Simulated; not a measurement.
# Simulated STM of Ru(0001)-(2x1)-N, fcc site, part 2 of 3

Wanted: filled- and empty-state images of Ru(0001)-(2x1)-N, fcc site.

Plane-wave DFT, PBEsol, built-in PAW (the session's first sound run).

So far. Step 2 (Relaxing the slab): The work function of the upper face is 5.87 eV.

### Step 3. Band densities for the images

This step: plane-wave DFT, PBEsol, built-in PAW; Tersoff-Hamann images.

In the Tersoff-Hamann model the current follows the density of the states between the Fermi level and the bias, at the tip's place. That density is a faint tail, so the mesh is dense, empty bands are added and converged tightly, and narrow windows give the spectrum.

File input.yaml:

```yaml
crystal:
  lattice:
    - [5.4, 0.0, 0.0]
    - [1.35, 2.3382685902, 0.0]
    - [0.0, 0.0, 24.9859501393]
  atoms:
    - { symbol: Ru, position: [0.33333333, 0.66666667, 0.3401911856] }
    - { symbol: Ru, position: [0.83333333, 0.66666667, 0.3401911856] }
    - { symbol: Ru, position: [0.0, 0.0, 0.4257752833] }
    - { symbol: Ru, position: [0.5, 0.0, 0.4257752833] }
    - { symbol: Ru, position: [0.3237016005, 0.6762983995, 0.5081388302] }
    - { symbol: Ru, position: [0.8348042242, 0.6651957758, 0.5106075624] }
    - { symbol: Ru, position: [-0.0880037692, 0.0880037692, 0.6026400448] }
    - { symbol: Ru, position: [0.4449482529, 0.0550517471, 0.5943782041] }
    - { symbol: "N", position: [0.1378828802, 0.3621171198, 0.6400792153] }
kpoints:
  mp_grid: { grid: [12, 24, 1] }
hamiltonian:
  xc: pbesol
scf:
  occupations: { method: fermi_dirac, width: 0.05 }
  convergence: { dr2_threshold: 1.0e-09 }
  n_extra_bands: 20
efield:
  axis: 3
  dipole_correction: true
  ramp_position: 0.97
  ramp_width: 0.06
output:
  band_densities:
    - { e_range: [-0.3, 0] }
    - { e_range: [-1.0, 0] }
    - { e_range: [-2.0, 0] }
    - { e_range: [0, 0.3] }
    - { e_range: [0, 1.0] }
    - { e_range: [0, 2.0] }
    - { e_range: [-2.0, -1.8] }
    - { e_range: [-1.8, -1.6] }
    - { e_range: [-1.6, -1.4] }
    - { e_range: [-1.4, -1.2] }
    - { e_range: [-1.2, -1.0] }
    - { e_range: [-1.0, -0.8] }
    - { e_range: [-0.8, -0.6] }
    - { e_range: [-0.6, -0.4] }
    - { e_range: [-0.4, -0.2] }
    - { e_range: [-0.2, 0.0] }
    - { e_range: [0.0, 0.2] }
    - { e_range: [0.2, 0.4] }
    - { e_range: [0.4, 0.6] }
    - { e_range: [0.6, 0.8] }
    - { e_range: [0.8, 1.0] }
    - { e_range: [1.0, 1.2] }
    - { e_range: [1.2, 1.4] }
    - { e_range: [1.4, 1.6] }
    - { e_range: [1.6, 1.8] }
    - { e_range: [1.8, 2.0] }
  band_residual_tolerance: 0.0001
  dos: { projected: true, e_range: [-5, 4] }
  write_potential: true
  write_density: true
  volumetric_format: npy
```

On the command line:

```console
$ dft run input.yaml --threads 4 --pin off --max-ram 6144MiB --backend cpu --events-out ev --progress --plain --runs-dir out
```

Numbers of over 12 decimals in the logs are rounded to 6 here.

Log:

```text
[...]
Crystal: 9 atoms, lattice volume = 315.489 Å³
Basis set: ecut = 420 eV, 6173 PW (Γ)
Bands: 87, of which v1, the nominal top of the filled ones, is band 67 counted from 1 (66 counted from 0)
Symmetry: 2 space group operations
[...]
k-points: 85 of 288 (time reversal used)
[...]
SCF iter   1: F=—  HF=-46906.171729 eV  |F-HF|=—  |Δ(HF+E_count)|=         —  Δρ=1.29e-2  dr2=2.12e0  ethr=1.77e-3  p=-0.008 e·Å  D=-4.66e-3 V/Å  ΔV_dip=0.12 eV  dr2_dipole=6.69e-2  V_vac-E_F(+/−)=4.91/4.79 eV  ⟨swp⟩=7.6  Hψ=31441  notcnv=0  defer=371
[...]
SCF iter  12: F=-46906.064830 eV  HF=-46906.064830 eV  |F-HF|=2.91e-11  |Δ(HF+E_count)|=  8.66e-10  Δρ=1.94e-7  dr2=1.81e-10  ethr=1.00e-12  p=-0.046 e·Å  D=-2.62e-2 V/Å  ΔV_dip=0.65 eV  dr2_dipole=8.92e-14  V_vac-E_F(+/−)=5.87/5.22 eV  ⟨swp⟩=5.2  Hψ=17424  notcnv=0
SCF 1 converged in 12 iterations: F = -46906.064830 eV  dr2 = 1.81e-10
[...]
NSCF: frozen V_eff on 12 k-points
efield: sawtooth ramp at fractional position 0.9700 (kept from the solve that this one continues, or follows in the run), width 0.0600; the density the first Hamiltonian is built on has a dipole p = -0.046 e·Å; the dipole correction subtracts the counter field D = -2.62e-2 V/Å, which shifts the + side's vacuum level by +0.65 eV against the − side's; the planar-averaged density in the ramp window peaks in size at 1.5e-6 e/Å³
[...]
SCF converged after 12 iterations
Free energy (F): -46906.064830 eV
[...]
Internal energy: -46905.995667 eV  (E = F + TS)
E sigma→0 (E₀):  -46906.030249 eV
Entropy (-TS):   -0.069163 eV (-7.685 meV/atom)
Fermi energy:    4.781022 eV
Dipole field:    D = -0.026185 V/Å  (p = -0.045654 e·Å, saw-weighted, corrected)
Work function:   Φ+ = 5.8703 eV   Φ− = 5.2160 eV
[...]
--- Band table (eV; the first three rows and the last of 85) ---
  k-point 0: bands = [... 63 lower, 4.2560, 4.3639, 4.7053, 5.1761, 5.3032, 5.3855, 5.5013, 5.7929, ... 16 higher]
  k-point 1: bands = [... 63 lower, 4.1676, 4.3722, 4.6930, 4.9974, 5.1212, 5.2997, 5.4782, 5.7169, ... 16 higher]
  k-point 2: bands = [... 63 lower, 4.0024, 4.2966, 4.4954, 4.7044, 4.9163, 5.1895, 5.3372, 5.5987, ... 16 higher]
  k-point 84: bands = [... 63 lower, 4.4497, 4.5637, 4.9153, 4.9354, 5.4542, 5.5335, 5.7403, 6.0937, ... 16 higher]
--- Band densities, each state counted as filled ---
  window                                       electrons  max residual (eV)  cut levels
  e_range: [-0.3, 0]                            2.500000             4.6e-6           0
  e_range: [-1, 0]                              9.000000             4.6e-6           0
  e_range: [-2, 0]                             20.041667             4.6e-6           0
  e_range: [0, 0.3]                             2.437500             4.9e-5           0
  e_range: [0, 1]                              10.291667             4.9e-5           0
  e_range: [0, 2]                              19.916667             4.9e-5           0
  e_range: [-2, -1.8]                           2.277778             3.1e-6           0
  e_range: [-1.8, -1.6]                         2.243056             3.2e-6           0
  e_range: [-1.6, -1.4]                         2.215278             3.2e-6           0
  e_range: [-1.4, -1.2]                         2.159722             3.0e-6           0
  e_range: [-1.2, -1]                           2.145833             3.1e-6           0
  e_range: [-1, -0.8]                           1.979167             2.9e-6           0
  e_range: [-0.8, -0.6]                         1.833333             3.0e-6           0
  e_range: [-0.6, -0.4]                         1.819444             3.1e-6           0
  e_range: [-0.4, -0.2]                         1.527778             3.2e-6           0
  e_range: [-0.2, 0]                            1.840278             4.6e-6           0
  e_range: [0, 0.2]                             1.465278             4.9e-5           0
  e_range: [0.2, 0.4]                           1.812500             4.9e-5           0
  e_range: [0.4, 0.6]                           2.062500             4.8e-5           0
  e_range: [0.6, 0.8]                           2.541667             4.0e-5           0
  e_range: [0.8, 1]                             2.409722             3.9e-5           0
  e_range: [1, 1.2]                             1.937500             4.1e-5           0
  e_range: [1.2, 1.4]                           2.770833             4.2e-5           0
  e_range: [1.4, 1.6]                           2.576389             4.4e-5           0
  e_range: [1.6, 1.8]                           1.479167             4.0e-5           0
  e_range: [1.8, 2]                             0.861111             4.2e-5           0
```

Elapsed: 2.3 min, on 4 threads of Arm Neoverse V1, shared host; peak memory 2.5 GiB.

Numbers from this step:

```yaml
energy_at_zero_smearing: -46906.0302 eV
work_function_upper_face: 5.870 eV
work_function_lower_face: 5.216 eV
dipole_along_the_normal: -0.04565 e·Å
decay_constant_at_minus_0p3_v: 1.459 Å⁻¹
decay_constant_at_minus_1_v: 1.416 Å⁻¹
decay_constant_at_minus_2_v: 1.444 Å⁻¹
decay_constant_at_plus_0p3_v: 1.394 Å⁻¹
decay_constant_at_plus_1_v: 1.355 Å⁻¹
decay_constant_at_plus_2_v: 1.286 Å⁻¹
step_between_the_vacuum_levels: 0.6543 eV
```

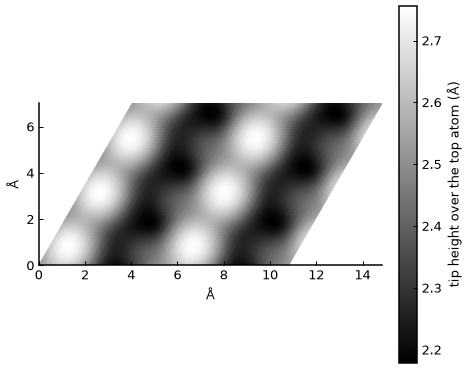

Tip height over the top atom over a1 and a2. Constant current at the density 2.010e-05 e/Å^3, sample bias +0.3 V. The cell is repeated, with its origin at the lower left corner.

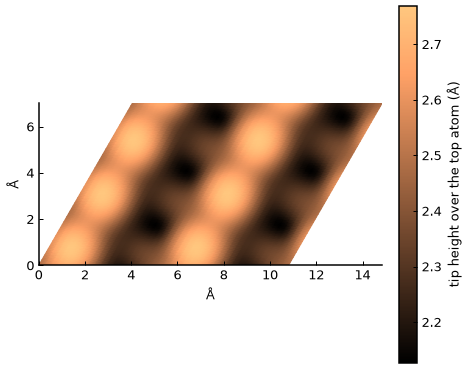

Tip height over the top atom over a1 and a2. Constant current at the density 8.149e-05 e/Å^3, sample bias +1 V. The cell is repeated, with its origin at the lower left corner.

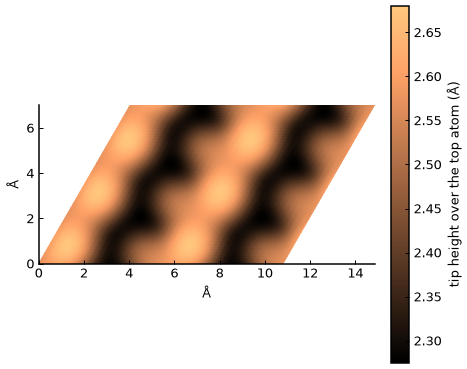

Tip height over the top atom over a1 and a2. Constant current at the density 1.570e-05 e/Å^3, sample bias -0.3 V. The cell is repeated, with its origin at the lower left corner.

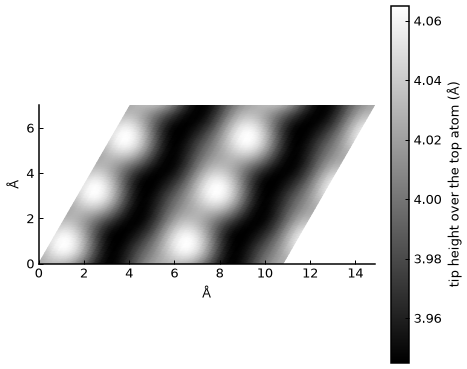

Tip height over the top atom over a1 and a2. Constant current at the density 1.477e-06 e/Å^3, sample bias -2 V. The cell is repeated, with its origin at the lower left corner.

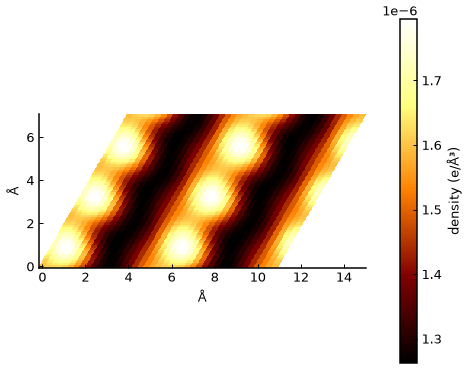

Density over a1 and a2. Constant height 4 Å over the top atom, sample bias -2 V. The cell is repeated, with its origin at the lower left corner.

The local density of states 4 A over the top atom by energy, zero at the Fermi level; values in e/(Å³ eV):

| energy (eV) | mean over the cell | over N (atom 9) | over Ru (atom 7) |
| --- | --- | --- | --- |
| -1.90 | 3.2e-7 | 3.8e-7 | 3.4e-7 |
| -1.70 | 4.2e-7 | 5.1e-7 | 4.5e-7 |
| -1.50 | 7.9e-7 | 8.7e-7 | 7.4e-7 |
| -1.30 | 8.8e-7 | 9.7e-7 | 9.2e-7 |
| -1.10 | 7.4e-7 | 8.1e-7 | 7.1e-7 |
| -0.90 | 9.7e-7 | 1.2e-6 | 1.0e-6 |
| -0.70 | 8.3e-7 | 9.4e-7 | 9.1e-7 |
| -0.50 | 1.2e-6 | 1.6e-6 | 1.4e-6 |
| -0.30 | 4.9e-7 | 5.7e-7 | 5.7e-7 |
| -0.10 | 7.2e-7 | 1.1e-6 | 8.8e-7 |
| 0.10 | 8.2e-7 | 1.2e-6 | 9.7e-7 |
| 0.30 | 9.7e-7 | 1.6e-6 | 1.0e-6 |
| 0.50 | 1.3e-6 | 2.3e-6 | 1.3e-6 |
| 0.70 | 1.9e-6 | 3.2e-6 | 1.9e-6 |
| 0.90 | 1.4e-6 | 2.1e-6 | 1.4e-6 |
| 1.10 | 1.2e-6 | 1.8e-6 | 1.4e-6 |
| 1.30 | 1.4e-6 | 2.4e-6 | 1.5e-6 |
| 1.50 | 1.6e-6 | 2.2e-6 | 1.5e-6 |
| 1.70 | 1.3e-6 | 1.9e-6 | 1.6e-6 |
| 1.90 | 1.6e-6 | 1.6e-6 | 2.1e-6 |

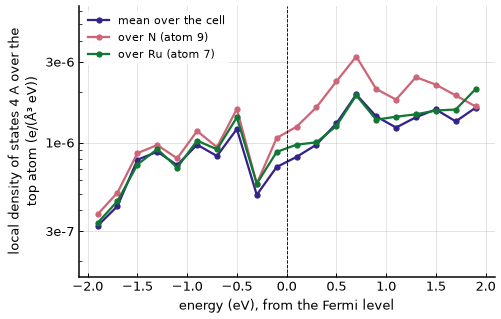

Local density of states 4 A over the top atom, plotted against energy.

States from -0.3 to 0 eV. The planar mean of the window's density by height over the top atom:

| height over the top atom (Å) | planar mean of the window's density (e/Å³) |
| --- | --- |
| 1.50 | 3.1e-4 |
| 1.75 | 1.5e-4 |
| 2.00 | 6.9e-5 |
| 2.25 | 3.3e-5 |
| 2.50 | 1.6e-5 |
| 2.75 | 7.5e-6 |
| 3.00 | 3.6e-6 |
| 3.25 | 1.7e-6 |
| 3.50 | 8.2e-7 |
| 3.75 | 3.9e-7 |
| 4.00 | 1.9e-7 |
| 4.25 | 9.1e-8 |
| 4.50 | 4.4e-8 |
| 4.75 | 2.2e-8 |
| 5.00 | 1.1e-8 |
| 5.25 | 5.2e-9 |
| 5.50 | 2.6e-9 |
| 5.75 | 1.3e-9 |
| 6.00 | 6.4e-10 |
| 6.25 | 3.2e-10 |
| 6.50 | 1.6e-10 |
| 6.75 | 8.5e-11 |
| 7.00 | 4.6e-11 |

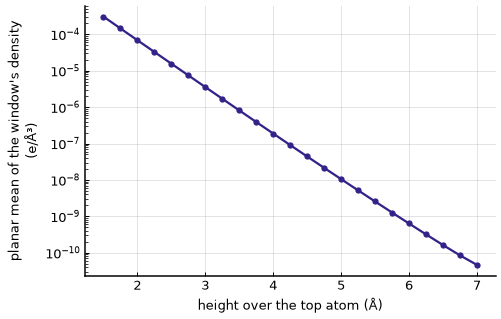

Planar mean of the window's density against height over the top atom.

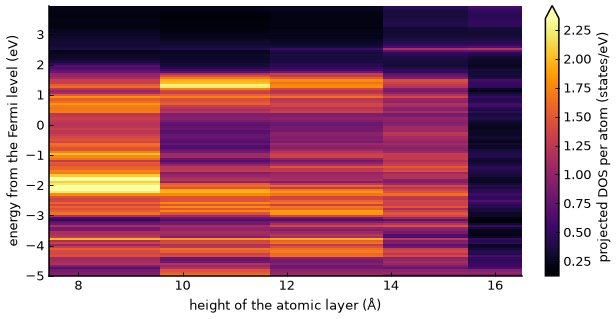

Projected DOS per atom over height of the atomic layer and energy from the Fermi level. Layers: Ru2 Ru2 Ru2 Ru2 N from below.

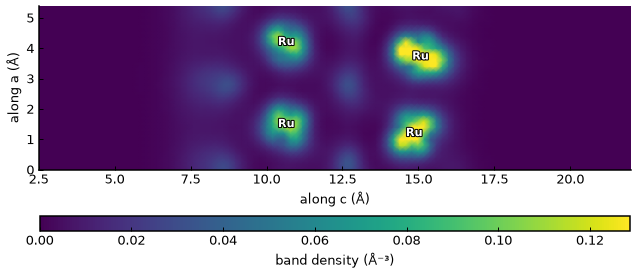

Band density in the ca plane at fractional y = 0.055, with atoms of Ru within 0.2 Å of it. The map starts off the cell's origin, so that atoms lie inside it. The far vacuum is left out of the map.

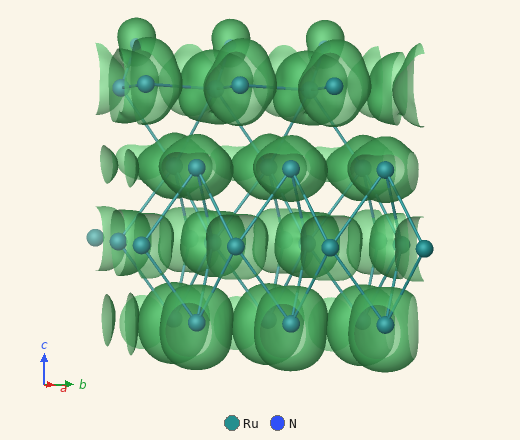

Surface of band density = 0.019 Å⁻³, which holds about 70 % of the integral of its size. 1×3×1 cells are drawn. Bonds to atoms that aren't drawn are left out.

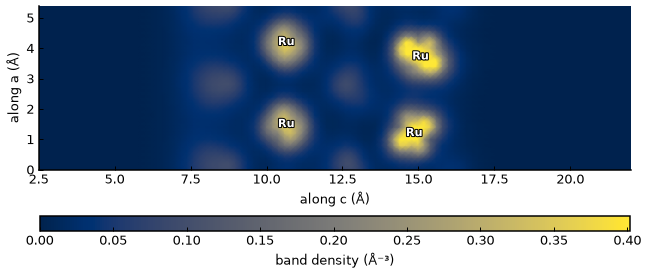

Band density in the ca plane at fractional y = 0.055, with atoms of Ru within 0.2 Å of it. The map starts off the cell's origin, so that atoms lie inside it. The far vacuum is left out of the map.

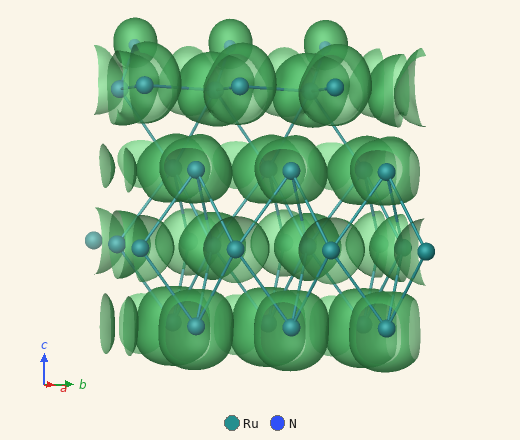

Surface of band density = 0.067 Å⁻³, which holds about 70 % of the integral of its size. 1×3×1 cells are drawn. Bonds to atoms that aren't drawn are left out.

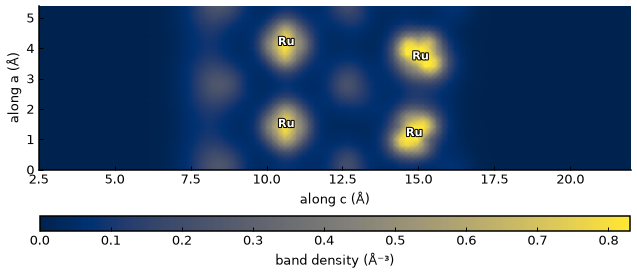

Band density in the ca plane at fractional y = 0.055, with atoms of Ru within 0.2 Å of it. The map starts off the cell's origin, so that atoms lie inside it. The far vacuum is left out of the map.

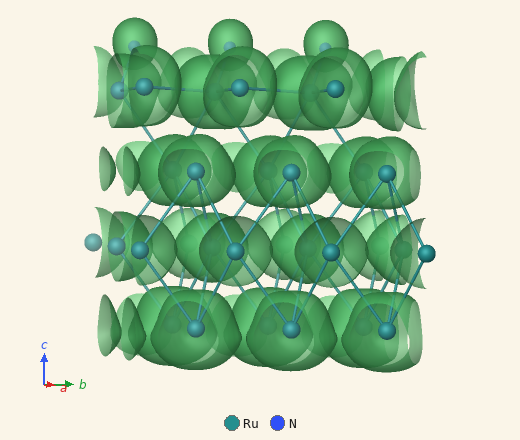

Surface of band density = 0.13 Å⁻³, which holds about 70 % of the integral of its size. 1×3×1 cells are drawn. Bonds to atoms that aren't drawn are left out.

By hand: a state at energy E under a flat barrier decays with κ = 0.512 √(barrier in eV) Å⁻¹. For the window at +0.3 V the mean barrier is 5.87 − (+0.15) = 5.72 eV, so κ = 1.23 Å⁻¹ for states at the zone centre; the fit gives 1.39 Å⁻¹. It is larger, as for states with momentum along the surface, which decay faster.

Over the biases and setpoints the corrugation runs from 0.12 to 0.64 Å.

(Continued in part 3 of 3.)

[Logs are printed without paths, hosts, clocks, repeated set-up lines and the standing remarks that a program may print on its own settings, such as how far it seeks lower states.]

[Hosts, paths, dates, database ids (printed as entryN), source tags and the programs' standing remarks are cut or masked in the printed files.]
